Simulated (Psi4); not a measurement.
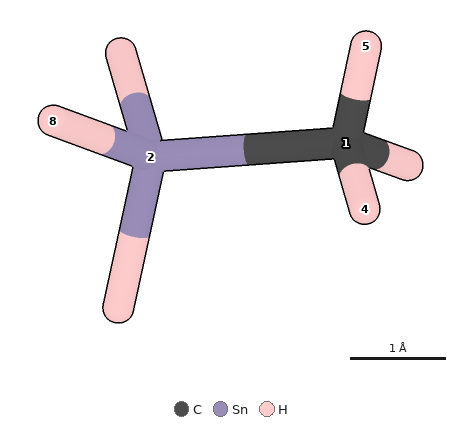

Figure 1. The structure as given in the input (stick view, seen at a tilt; atoms are numbered from 1 in the order of the input). Sticks mark near contacts. Bond lengths as drawn: C–H 1.09 Å, C–Sn 2.14 Å and H–Sn 1.71 Å.

**Run report: CH6Sn, property calculation**

The run: property calculation of CH6Sn, SMILES [CH3][SnH3]. Method and program: wB97X-D/def2-SVPD, RKS, core potentials def2 (Psi4 1.11).

The geometry comes from this level: PBE0-D4/def2-TZVP.

Input (job.in):
```
memory 1600 MB

molecule mol {
  C      1.094500     0.367400    -0.110600
  Sn    -0.919400    -0.329100     0.082100
  H      1.300500     0.627700    -1.148800
  H      1.789300    -0.411200     0.204000
  H      1.244600     1.249200     0.512300
  H     -2.012000     0.886800    -0.417500
  H     -1.156700    -1.716400    -0.887800
  H     -1.248700    -0.731500     1.710400
  symmetry c1
}

set globals {
  basis def2-SVPD
  puream true
  scf_type pk
  dft_radial_points 99
  dft_spherical_points 590
}

e_tot, wfn = energy("wb97x-d", return_wfn=True)
oeprop(wfn, "DIPOLE", "QUADRUPOLE", "MULLIKEN_CHARGES", "LOWDIN_CHARGES")
```

Launch command:
```bash
psi4 -i job.in -o job.out -n 1
```

The program's output:
```
Psi4 1.11 release

   => Loading Basis Set <=

    Name: DEF2-SVPD
    Role: ORBITAL
    Keyword: BASIS

    !!!  WARNING: ECP capability is in beta. Please check occupations closely.  !!!

   => WB97X-D: Empirical Dispersion <=

    Chai and Head-Gordon Dispersion Correction

        s6 =       1.000000

         ---------------------------------------------------------
                                   SCF
                              RKS Reference
                        1 Threads,   1525 MiB Core
         ---------------------------------------------------------

  ==> Geometry <==

    Molecular point group: c1
    Full point group: C1

    Geometry (in Angstrom), charge = 0, multiplicity = 1:

       Center              X                  Y                   Z               Mass
    ------------   -----------------  -----------------  -----------------  -----------------
         C            1.799018529992     0.622183451728    -0.172138300423    12.000000000000
         SN          -0.214881470008    -0.074316548272     0.020561699577   119.902201630000
         H            2.005018529992     0.882483451728    -1.210338300423     1.007825032230
         H            2.493818529992    -0.156416548272     0.142461699577     1.007825032230
         H            1.949118529992     1.503983451728     0.450761699577     1.007825032230
         H           -1.307481470008     1.141583451728    -0.479038300423     1.007825032230
         H           -0.452181470008    -1.461616548272    -0.949338300423     1.007825032230
         H           -0.544181470008    -0.476716548272     1.648861699577     1.007825032230

  Running in c1 symmetry.

  Rotational constants: A =      1.53769  B =      0.22983  C =      0.22983 [cm^-1]
  Rotational constants: A =  46098.65174  B =   6890.18578  C =   6890.16925 [MHz]
  Nuclear repulsion =   80.491966809413057

  Charge       = 0
  Multiplicity = 1
  Electrons    = 34
  Nalpha       = 17
  Nbeta        = 17

  ==> Algorithm <==

  SCF Algorithm Type is PK.
  DIIS enabled.
  MOM disabled.
  Fractional occupation disabled.
  Guess Type is SAD.
  Energy threshold   = 1.00e-06
  Density threshold  = 1.00e-06
  Integral threshold = 1.00e-12

  ==> Primary Basis <==

  Basis Set: DEF2-SVPD
    Blend: DEF2-SVPD
    Number of shells: 44
    Number of basis functions: 100
    Number of Cartesian functions: 105
    Spherical Harmonics?: true
    Max angular momentum: 2

  Core potential: DEF2-SVPD
    Number of shells: 4
    Number of ECP primitives: 18
    Number of ECP core electrons: 28
    Max angular momentum: 3

  ==> DFT Potential <==

   => LibXC <=

    Version 7.1.2

   => Composite Functional: WB97X-D <=

    wB97X-D Hyb-GGA Exchange-Correlation Functional

    Deriv               =              1
    GGA                 =           TRUE
    Meta                =          FALSE

    Exchange Hybrid     =           TRUE
    MP2 Hybrid          =          FALSE

   => Exchange-Correlation Functionals <=

    1.0000   wB97X-D range-separated functional

   => Exact (HF) Exchange <=

    0.7780            HF,LR [omega = 0.2000]
    0.2220               HF

   => LibXC Density Thresholds  <==

    XC_HYB_GGA_XC_WB97X_D:  1.00E-14

   => Molecular Quadrature <=

    Radial Scheme          =       TREUTLER
    Pruning Scheme         =           NONE
    Nuclear Scheme         =       TREUTLER

    Blocking Scheme        =         OCTREE
    BS radius alpha        =              1
    Pruning alpha          =              1
    Radial Points          =             99
    Spherical Points       =            590
    Total Points           =         446566
    Total Blocks           =           3181
    Max Points             =            256
    Max Functions          =            100
    Weights Tolerance      =       1.00E-15

  ==> Integral Setup <==

  Using in-core PK algorithm.
   Calculation information:
      Number of atoms:                   8
      Number of AO shells:              44
      Number of primitives:             75
      Number of atomic orbitals:       105
      Number of basis functions:       100

      Integral cutoff                 1.00e-12
      Number of threads:                 1

  Performing in-core PK
  Using 38261325 doubles for integral storage.
  We computed 489143 shell quartets total.
  Whereas there are 490545 unique shell quartets.

  Computing range-separated integrals for PK
  We computed 489143 wK shell quartets total.
  Whereas there are 490545 wK unique shell quartets.

  ==> DiskJK: Disk-Based J/K Matrices <==

    J tasked:                  Yes
    K tasked:                  Yes
    wK tasked:                 Yes
    Omega:               2.000E-01
    Memory [MiB]:              762
    Schwarz Cutoff:          1E-12

  Cached 25.0% of DFT collocation blocks in 0.290 [GiB].

  Minimum eigenvalue in the overlap matrix is 5.4409549936E-04.
  Reciprocal condition number of the overlap matrix is 6.8523898303E-05.
    Using symmetric orthogonalization.

  ==> Pre-Iterations <==

  SCF Guess: Superposition of Atomic Densities via on-the-fly atomic UHF (no occupation information).

   -------------------------
    Irrep   Nso     Nmo
   -------------------------
     A        100     100
   -------------------------
    Total     100     100
   -------------------------

  ==> Iterations <==

                        Total Energy        Delta E     RMS |[F,P]|

   @RKS iter SAD:  -254.37219430076081   -2.54372e+02   0.00000e+00
   @RKS iter   1:  -255.77939582680617   -1.40720e+00   6.47549e-03 DIIS/ADIIS
   @RKS iter   2:  -255.88570561085805   -1.06310e-01   4.88195e-03 DIIS/ADIIS
   @RKS iter   3:  -256.00776443146015   -1.22059e-01   4.12970e-04 DIIS/ADIIS
   @RKS iter   4:  -256.00874008810899   -9.75657e-04   1.68083e-04 DIIS/ADIIS
   @RKS iter   5:  -256.00887849200268   -1.38404e-04   2.07460e-05 DIIS
   @RKS iter   6:  -256.00888497801594   -6.48601e-06   3.60522e-06 DIIS
   @RKS iter   7:  -256.00888521713864   -2.39123e-07   6.76773e-07 DIIS
  Energy and wave function converged.

  ==> Post-Iterations <==

   Electrons on quadrature grid:
      Ntotal   =   33.9999998445 ; deviation = -1.555e-07

    Orbital Energies [Eh]
    ---------------------

    Doubly Occupied:

       1A    -10.295942     2A     -5.202046     3A     -3.538483
       4A     -3.538483     5A     -3.537901     6A     -1.109926
       7A     -1.109926     8A     -1.109723     9A     -1.105162
      10A     -1.105161    11A     -0.782528    12A     -0.592469
      13A     -0.493394    14A     -0.493381    15A     -0.393251
      16A     -0.393248    17A     -0.377420

    Virtual:

      18A      0.059078    19A      0.072165    20A      0.097730
      21A      0.097732    22A      0.119104    23A      0.142966
      24A      0.142968    25A      0.168955    26A      0.168959
      27A      0.172315    28A      0.190052    29A      0.190055
      30A      0.223123    31A      0.245654    32A      0.257040
      33A      0.257044    34A      0.293551    35A      0.293559
      36A      0.315519    37A      0.318784    38A      0.347194
      39A      0.347195    40A      0.362861    41A      0.362955
      42A      0.362957    43A      0.432786    44A      0.436511
      45A      0.437819    46A      0.437829    47A      0.465162
      48A      0.465170    49A      0.471407    50A      0.485385
      51A      0.485389    52A      0.490867    53A      0.544705
      54A      0.544710    55A      0.553220    56A      0.611638
      57A      0.611639    58A      0.630100    59A      0.718512
      60A      0.718514    61A      0.727701    62A      0.815458
      63A      0.815476    64A      0.922491    65A      0.922501
      66A      0.977458    67A      1.018537    68A      1.070350
      69A      1.070363    70A      1.120547    71A      1.120572
      72A      1.129242    73A      1.197440    74A      1.639756
      75A      1.639762    76A      1.710697    77A      1.756091
      78A      1.798163    79A      1.798168    80A      1.829263
      81A      1.860739    82A      1.861229    83A      1.861238
      84A      1.963281    85A      1.963332    86A      2.014469
      87A      2.087841    88A      2.087876    89A      2.130485
      90A      2.130503    91A      2.392096    92A      2.601518
      93A      2.601579    94A      2.861600    95A      3.154700
      96A      3.154794    97A     15.946572    98A     15.946598
      99A     16.208109   100A     52.932318

    Final Occupation by Irrep:
              A
    DOCC [    17 ]
    NA   [    17 ]
    NB   [    17 ]

  @RKS Final Energy:  -256.00888521713864

   => Energetics <=

    Nuclear Repulsion Energy =             80.4919668094130571
    One-Electron Energy =                -591.1127256827641077
    Two-Electron Energy =                 272.0687801658074250
    DFT Exchange-Correlation Energy =     -17.4547284580215916
    Empirical Dispersion Energy =          -0.0021780515734083
    VV10 Nonlocal Energy =                  0.0000000000000000
    Total Energy =                       -256.0088852171386407

Computation Completed

Properties will be evaluated at   0.000000,   0.000000,   0.000000 [a0]

Properties computed using the SCF density matrix

 Multipole Moments:

 ------------------------------------------------------------------------------------
     Multipole            Electronic (a.u.)      Nuclear  (a.u.)        Total (a.u.)
 ------------------------------------------------------------------------------------

 L = 1.  Multiply by 2.5417464519 to convert [e a0] to [Debye]
 Dipole X            :        -19.0172210           19.2956723            0.2784513
 Dipole Y            :         -6.5772049            6.6734494            0.0962445
 Dipole Z            :          1.8197639           -1.8464556           -0.0266917
 Magnitude           :                                                    0.2958218

 ------------------------------------------------------------------------------------

	total time  =         10 seconds =       0.17 minutes

Properties will be evaluated at   0.000000,   0.000000,   0.000000 [a0]
OEProp: No title given, name of density matrix used for the following properties is 'SCF density'

 Multipole Moments:

 ------------------------------------------------------------------------------------
     Multipole            Electronic (a.u.)      Nuclear  (a.u.)        Total (a.u.)
 ------------------------------------------------------------------------------------

 L = 1.  Multiply by 2.5417464519 to convert [e a0] to [Debye]
 Dipole X            :        -19.0172210           19.2956723            0.2784513
 Dipole Y            :         -6.5772049            6.6734494            0.0962445
 Dipole Z            :          1.8197639           -1.8464556           -0.0266917
 Magnitude           :                                                    0.2958218

 L = 2.  Multiply by 1.3450342976 to convert [e a0^2] to [Debye ang]
 Quadrupole XX       :       -156.8502471          130.9975054          -25.8527416
 Quadrupole XY       :        -38.4695075           38.5880018            0.1184943
 Quadrupole XZ       :         10.6440829          -10.6769317           -0.0328488
 Quadrupole YY       :        -58.9232043           32.7687414          -26.1544630
 Quadrupole YZ       :          3.6812977           -3.6925142           -0.0112165
 Quadrupole ZZ       :        -46.6366350           20.4441921          -26.1924430
 Traceless XX        :        -69.3802182           69.5940258            0.2138076
 Traceless YY        :         28.5468245          -28.6347383           -0.0879138
 Traceless ZZ        :         40.8333938          -40.9592875           -0.1258938

 ------------------------------------------------------------------------------------
  Mulliken Charges: (a.u.)
   Center  Symbol    Alpha    Beta     Spin     Total
       1     C     3.03186  3.03186  0.00000 -0.06372
       2    SN    10.89155 10.89155  0.00000  0.21689
       3     H     0.51354  0.51354  0.00000 -0.02708
       4     H     0.51361  0.51361  0.00000 -0.02721
       5     H     0.51351  0.51351  0.00000 -0.02702
       6     H     0.51198  0.51198  0.00000 -0.02396
       7     H     0.51197  0.51197  0.00000 -0.02395
       8     H     0.51198  0.51198  0.00000 -0.02396

   Total alpha = 17.00000, Total beta = 17.00000, Total charge = -0.00000

  Lowdin Charges: (a.u.)
   Center  Symbol    Alpha    Beta     Spin     Total
       1     C     3.03121  3.03121  0.00000 -0.06242
       2    SN    10.58354 10.58354  0.00000  0.83292
       3     H     0.54845  0.54845  0.00000 -0.09691
       4     H     0.54847  0.54847  0.00000 -0.09694
       5     H     0.54844  0.54844  0.00000 -0.09688
       6     H     0.57996  0.57996  0.00000 -0.15992
       7     H     0.57997  0.57997  0.00000 -0.15993
       8     H     0.57996  0.57996  0.00000 -0.15993

  Total alpha = 17.00000, Total beta = 17.00000, Total charge =  0.00000

    Psi4 run time: 0:00:10.53
```

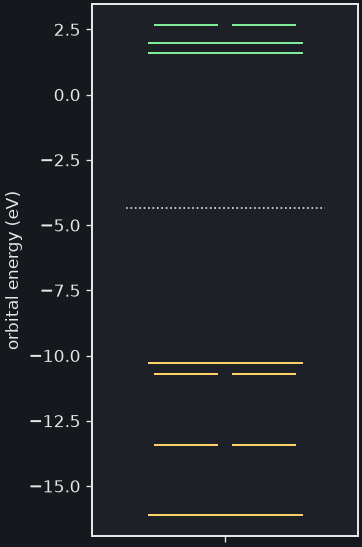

Figure 2. Orbital energies near the frontier; the dotted line parts filled from empty levels, and levels within 0.02 eV of each other stand side by side. Highest filled −10.27 eV, lowest empty 1.61 eV, 11.88 eV apart.

Summary:

```csv
quantity,value
outcome,converged
total energy,−256.008885 hartree
dispersion energy,−0.002178 hartree
basis functions,100
HOMO,−10.27 eV
LUMO,1.61 eV
dipole moment,0.75 D
hardware,"1 thread of AMD EPYC (Zen 5), 24 GiB of memory available, shared host"
wall time,11 s
peak memory,0.82 GiB
```
